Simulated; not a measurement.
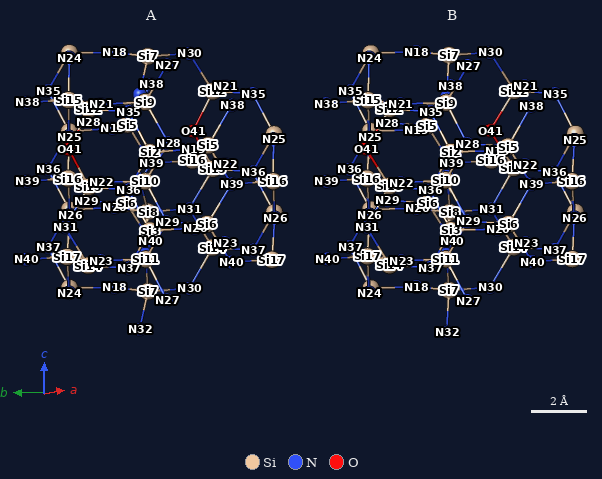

Two geometries of a defect cell of composition Si$_{17}$N$_{23}$O, drawn at one scale. One is the start of a relaxation, the other its converged end. A ball-and-stick model of the atoms within 5.8 Å of the atom that moves most (axes of the cell of the calculation, reduced to other axes (origin shifted)), seen from a free direction. Lengths and directions refer to the drawn axes.

Computed with DFT, PBEsol, PAW, plane waves. Set-up: plane-wave cutoff 420 eV; k-point mesh 1 × 1 × 1; mesh shifted by (0.25, 0.25, 0.25); collinear spin; atoms relaxed in a fixed cell; force threshold 0.03 eV/Å; at most 80 steps.

### Which of the two is the end point?

Structure A is the relaxed one. After 10 accepted moves (13 points after the start) the energy has fallen by 1.205 eV per cell of the calculation. The largest force component goes from 2.6 to 0.0041 eV/Å. The line search rejected the trial steps at points 6, 8, 10 of the run. The atom that moves furthest is an N atom (0.27 Å along [−1 2 −1]). By element the largest moves are N 0.27 Å, O 0.15 Å, Si 0.13 Å. The cell doesn't change. Among the contacts that change: N–Si 1.760 → 1.665 Å, O–Si 1.739 → 1.652 Å, N–Si 1.672 → 1.749 Å, N–Si 1.728 → 1.673 Å. Among the angles between lasting bonds that change: Si–N–Si 119.5° → 131.4°, Si–O–Si 111.1° → 120.9°, N–Si–N 108.5° → 117.3°. The program noted that the starting moments weren't kept. The run took 65 s on 7 threads of Arm Neoverse-V2, peak memory 1.1 GiB.

Limits of the set-up: the periodic images lie only 7.6 Å apart, so the values are limited by the cell's size.
